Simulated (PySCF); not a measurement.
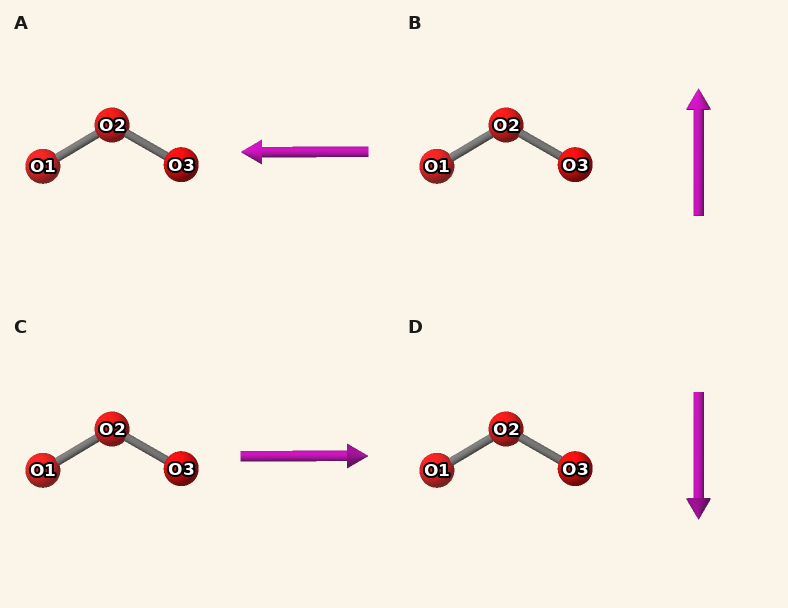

The same molecule four times, each with an arrow. The computed structure is the end point of a GFN2-xTB optimisation. No frequency run is at hand to confirm it as a minimum. Method: B3LYP/pcJ-1, gas phase (PySCF 2.14.0).

### Which arrow points along the dipole moment, from the negative to the positive end?

B. The dipole moment is 0.60 D; it points from the side of O1, O3 to the side of O2 (the outermost atoms at the two ends).

The run warned: near a triplet instability: FC and SD terms are unreliable.

The B3LYP/pcJ-1 indirect spin-spin coupling run behind this (3 atoms in its input) took 1.5 s of wall time on one thread (processor not recorded).
